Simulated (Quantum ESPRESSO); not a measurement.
## Single-point calculation, with input and output: NiSi₂

The run: single-point calculation of NiSi₂ (Fm-3m, 3 atoms in the cell). Method and program: Kohn-Sham DFT of a periodic cell, PBE, SSSP 1.3 efficiency PBE, no spin polarisation (Quantum ESPRESSO 7.5).

The structure was built on a prototype by a generator; it need not be a known phase.

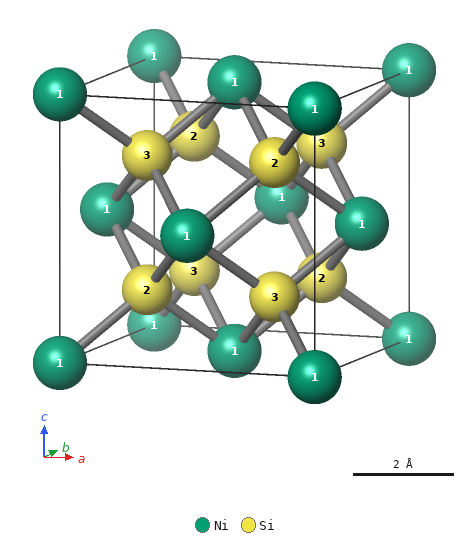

Fig. 1: The structure (ball-and-stick view of the cell 4 times as large as that of the calculation, set on its symmetry axes, seen slightly off an axis; atoms are numbered from 1 in the order of the input). Near neighbours in the crystal (not all of them lie inside the picture): Ni has 8 Si at 2.35 Å; Si has 4 Ni at 2.35 Å.

Input file:
```
&CONTROL
  calculation = 'scf'
  prefix = 'pwscf'
  outdir = './tmp'
  pseudo_dir = './pseudo'
  tprnfor = .true.
  tstress = .true.
  disk_io = 'nowf'
/
&SYSTEM
  ibrav = 0
  nat = 3
  ntyp = 2
  ecutwfc = 55
  ecutrho = 440
  nbnd = 20
  occupations = 'smearing'
  smearing = 'mp'
  degauss = 0.00734986
/
&ELECTRONS
  conv_thr = 6d-10
  electron_maxstep = 120
  mixing_beta = 0.5
/
ATOMIC_SPECIES
Ni    58.6934 ni_pbe_v1.4.uspp.F.UPF
Si    28.0850 Si.pbe-n-rrkjus_psl.1.0.0.UPF
CELL_PARAMETERS angstrom
   0.0000000000    2.7191747520    2.7191747520
   2.7191747520    0.0000000000    2.7191747520
   2.7191747520    2.7191747520    0.0000000000
ATOMIC_POSITIONS crystal
Ni     0.0000000000    0.0000000000    0.0000000000
Si     0.2500000000    0.2500000000    0.2500000000
Si     0.7500000000    0.7500000000    0.7500000000
K_POINTS automatic
16 16 16 0 0 0
```

Run on 1 thread of AMD EPYC (Zen 3), 192 GiB of memory available, shared host.

Run as:
```bash
OMP_NUM_THREADS=1 pw.x -in pw.in > pw.out
```

The program's output:
```
This program is part of the open-source Quantum ESPRESSO suite
     for quantum simulation of materials; please cite
         "P. Giannozzi et al., J. Phys.:Condens. Matter 21 395502 (2009);
         "P. Giannozzi et al., J. Phys.:Condens. Matter 29 465901 (2017);
         "P. Giannozzi et al., J. Chem. Phys. 152 154105 (2020);
          URL
     in publications or presentations arising from this work. More details at

     Message from routine setup:
     using ibrav=0 with symmetry is DISCOURAGED, use correct ibrav instead

     G-vector sticks info
     --------------------
     sticks:   dense  smooth     PW     G-vecs:    dense   smooth      PW
     Sum        1615     805    253                42255    15065    2637

     Using Slab Decomposition

     bravais-lattice index     =            0
     lattice parameter (alat)  =       7.2669  a.u.
     unit-cell volume          =     271.3551 (a.u.)^3
     number of atoms/cell      =            3
     number of atomic types    =            2
     number of electrons       =        26.00
     number of Kohn-Sham states=           20
     kinetic-energy cutoff     =      55.0000  Ry
     charge density cutoff     =     440.0000  Ry
     scf convergence threshold =      6.0E-10
     mixing beta               =       0.5000
     number of iterations used =            8  plain     mixing
     Exchange-correlation= PBE
                           (   1   4   3   4   0   0   0)

     celldm(1)=   7.266930  celldm(2)=   0.000000  celldm(3)=   0.000000
     celldm(4)=   0.000000  celldm(5)=   0.000000  celldm(6)=   0.000000

     crystal axes: (cart. coord. in units of alat)
               a(1) = (   0.000000   0.707107   0.707107 )
               a(2) = (   0.707107   0.000000   0.707107 )
               a(3) = (   0.707107   0.707107   0.000000 )

     reciprocal axes: (cart. coord. in units 2 pi/alat)
               b(1) = ( -0.707107  0.707107  0.707107 )
               b(2) = (  0.707107 -0.707107  0.707107 )
               b(3) = (  0.707107  0.707107 -0.707107 )

     PseudoPot. # 1 for Ni read from file:
     ni_pbe_v1.4.uspp.F.UPF
     Pseudo is Ultrasoft + core correction, Zval = 18.0
     Generated by new atomic code, or converted to UPF format
     Using radial grid of  865 points,  6 beta functions with:
                l(1) =   0
                l(2) =   0
                l(3) =   1
                l(4) =   1
                l(5) =   2
                l(6) =   2
     Q(r) pseudized with 10 coefficients,  rinner =    0.980   0.980   0.980
                                                       0.980   0.980

     PseudoPot. # 2 for Si read from file:
     Si.pbe-n-rrkjus_psl.1.0.0.UPF
     Pseudo is Ultrasoft + core correction, Zval =  4.0
     Generated using "atomic" code by A. Dal Corso  v.5.1
     Using radial grid of 1141 points,  6 beta functions with:
                l(1) =   0
                l(2) =   0
                l(3) =   1
                l(4) =   1
                l(5) =   2
                l(6) =   2
     Q(r) pseudized with 0 coefficients

     atomic species   valence    mass     pseudopotential
     Ni               18.00    58.69340     Ni( 1.00)
     Si                4.00    28.08500     Si( 1.00)

     48 Sym. Ops., with inversion, found

   Cartesian axes

     site n.     atom                  positions (alat units)
         1        Ni     tau(   1) = (   0.0000000   0.0000000   0.0000000  )
         2        Si     tau(   2) = (   0.3535534   0.3535534   0.3535534  )
         3        Si     tau(   3) = (   1.0606602   1.0606602   1.0606602  )

     number of k points=   145  Methfessel-Paxton smearing, width (Ry)=  0.0073

     Number of k-points >= 100: set verbosity='high' to print them.

     Dense  grid:    42255 G-vectors     FFT dimensions: (  50,  50,  50)

     Smooth grid:    15065 G-vectors     FFT dimensions: (  36,  36,  36)

     Check: negative core charge=   -0.000004

     Initial potential from superposition of free atoms

     starting charge      23.9989, renormalised to      26.0000
     Starting wfcs are   21 randomized atomic wfcs

     Self-consistent Calculation

     iteration #  1     ecut=    55.00 Ry     beta= 0.50
     Davidson diagonalization with overlap
     ethr =  1.00E-02,  avg # of iterations =  7.0

     total energy              =    -337.53584776 Ry
     estimated scf accuracy    <      51.80636596 Ry

     iteration #  2     ecut=    55.00 Ry     beta= 0.50
     Davidson diagonalization with overlap
     ethr =  1.00E-02,  avg # of iterations =  3.0

     total energy              =    -365.47482292 Ry
     estimated scf accuracy    <      55.77101016 Ry

     iteration #  3     ecut=    55.00 Ry     beta= 0.50
     Davidson diagonalization with overlap
     ethr =  1.00E-02,  avg # of iterations =  2.2

     total energy              =    -365.67685367 Ry
     estimated scf accuracy    <      10.84706379 Ry

     iteration #  4     ecut=    55.00 Ry     beta= 0.50
     Davidson diagonalization with overlap
     ethr =  1.00E-02,  avg # of iterations =  2.2

     total energy              =    -366.52623180 Ry
     estimated scf accuracy    <       1.33935229 Ry

     iteration #  5     ecut=    55.00 Ry     beta= 0.50
     Davidson diagonalization with overlap
     ethr =  5.15E-03,  avg # of iterations =  1.3

     total energy              =    -365.74171784 Ry
     estimated scf accuracy    <       1.38390601 Ry

     iteration #  6     ecut=    55.00 Ry     beta= 0.50
     Davidson diagonalization with overlap
     ethr =  5.15E-03,  avg # of iterations =  2.3

     total energy              =    -366.44845968 Ry
     estimated scf accuracy    <       3.90504010 Ry

     iteration #  7     ecut=    55.00 Ry     beta= 0.50
     Davidson diagonalization with overlap
     ethr =  5.15E-03,  avg # of iterations =  1.0

     total energy              =    -366.11955232 Ry
     estimated scf accuracy    <       2.95542648 Ry

     iteration #  8     ecut=    55.00 Ry     beta= 0.50
     Davidson diagonalization with overlap
     ethr =  5.15E-03,  avg # of iterations =  1.1

     total energy              =    -366.25690262 Ry
     estimated scf accuracy    <       0.34959389 Ry

     iteration #  9     ecut=    55.00 Ry     beta= 0.50
     Davidson diagonalization with overlap
     ethr =  1.34E-03,  avg # of iterations =  1.3

     total energy              =    -366.08552312 Ry
     estimated scf accuracy    <       0.78453816 Ry

     iteration # 10     ecut=    55.00 Ry     beta= 0.50
     Davidson diagonalization with overlap
     ethr =  1.34E-03,  avg # of iterations =  2.0

     total energy              =    -366.19194250 Ry
     estimated scf accuracy    <       0.04512954 Ry

     iteration # 11     ecut=    55.00 Ry     beta= 0.50
     Davidson diagonalization with overlap
     ethr =  1.74E-04,  avg # of iterations =  2.1

     total energy              =    -366.19677835 Ry
     estimated scf accuracy    <       0.00420393 Ry

     iteration # 12     ecut=    55.00 Ry     beta= 0.50
     Davidson diagonalization with overlap
     ethr =  1.62E-05,  avg # of iterations =  3.5

     total energy              =    -366.19059844 Ry
     estimated scf accuracy    <       0.03609952 Ry

     iteration # 13     ecut=    55.00 Ry     beta= 0.50
     Davidson diagonalization with overlap
     ethr =  1.62E-05,  avg # of iterations =  2.2

     total energy              =    -366.19439059 Ry
     estimated scf accuracy    <       0.00031040 Ry

     iteration # 14     ecut=    55.00 Ry     beta= 0.50
     Davidson diagonalization with overlap
     ethr =  1.19E-06,  avg # of iterations =  2.7

     total energy              =    -366.19440947 Ry
     estimated scf accuracy    <       0.00115517 Ry

     iteration # 15     ecut=    55.00 Ry     beta= 0.50
     Davidson diagonalization with overlap
     ethr =  1.19E-06,  avg # of iterations =  2.0

     total energy              =    -366.19448330 Ry
     estimated scf accuracy    <       0.00003276 Ry

     iteration # 16     ecut=    55.00 Ry     beta= 0.50
     Davidson diagonalization with overlap
     ethr =  1.26E-07,  avg # of iterations =  1.9

     total energy              =    -366.19448439 Ry
     estimated scf accuracy    <       0.00001147 Ry

     iteration # 17     ecut=    55.00 Ry     beta= 0.50
     Davidson diagonalization with overlap
     ethr =  4.41E-08,  avg # of iterations =  1.2

     total energy              =    -366.19448418 Ry
     estimated scf accuracy    <       0.00000299 Ry

     iteration # 18     ecut=    55.00 Ry     beta= 0.50
     Davidson diagonalization with overlap
     ethr =  1.15E-08,  avg # of iterations =  1.8

     total energy              =    -366.19448449 Ry
     estimated scf accuracy    <       0.00000002 Ry

     iteration # 19     ecut=    55.00 Ry     beta= 0.50
     Davidson diagonalization with overlap
     ethr =  9.40E-11,  avg # of iterations =  4.1

     total energy              =    -366.19448451 Ry
     estimated scf accuracy    <       0.00000002 Ry

     iteration # 20     ecut=    55.00 Ry     beta= 0.50
     Davidson diagonalization with overlap
     ethr =  6.82E-11,  avg # of iterations =  1.7

     total energy              =    -366.19448451 Ry
     estimated scf accuracy    <          5.6E-09 Ry

     iteration # 21     ecut=    55.00 Ry     beta= 0.50
     Davidson diagonalization with overlap
     ethr =  2.14E-11,  avg # of iterations =  1.1

     End of self-consistent calculation

     Number of k-points >= 100: set verbosity='high' to print the bands.

     the Fermi energy is    12.8458 ev

!    total energy              =    -366.19448451 Ry
     estimated scf accuracy    <          2.3E-10 Ry
     smearing contrib. (-TS)   =      -0.00003745 Ry
     internal energy E=F+TS    =    -366.19444706 Ry

     The total energy is F=E-TS. E is the sum of the following terms:
     one-electron contribution =    -292.48901337 Ry
     hartree contribution      =     159.03175947 Ry
     xc contribution           =     -48.04890399 Ry
     ewald contribution        =    -184.68828917 Ry

     convergence has been achieved in  21 iterations

     Forces acting on atoms (cartesian axes, Ry/au):

     atom    1 type  1   force =    -0.00000000    0.00000000    0.00000000
     atom    2 type  2   force =    -0.00000000    0.00000000    0.00000000
     atom    3 type  2   force =     0.00000000    0.00000000   -0.00000000

     Total force =     0.000000     Total SCF correction =     0.000000

     Computing stress (Cartesian axis) and pressure

          total   stress  (Ry/bohr**3)                   (kbar)     P=        7.62
   0.00005182  -0.00000000   0.00000000            7.62       -0.00        0.00
   0.00000000   0.00005182   0.00000000            0.00        7.62        0.00
   0.00000000   0.00000000   0.00005182            0.00        0.00        7.62

=------------------------------------------------------------------------------=
   JOB DONE.
=------------------------------------------------------------------------------=
```

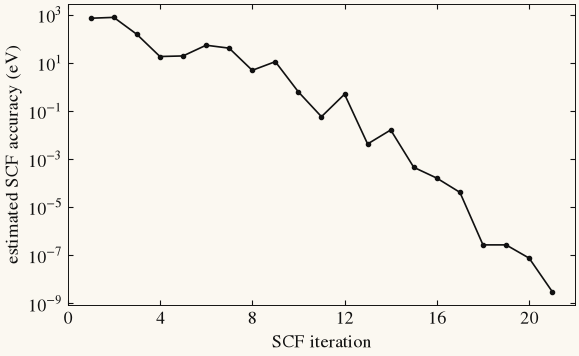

Fig. 2: Convergence of the self-consistent field: estimated SCF accuracy against the iteration. The field takes 21 iterations in all.

Results in brief:

- outcome: converged
- space group (tolerance 0.01 Å): Fm-3m (225)
- electrons treated: 26
- free energy: −4982.3298 eV
- Fermi energy: 12.846 eV
- gap on the k-point mesh: none (metallic)
- pressure: 0.76 GPa
- largest force (length of the vector): under 0.001 eV/Å
- wall time: 3.8 min
- peak memory: 0.28 GiB

The run has no spin polarisation, so a magnetic state may lie lower.
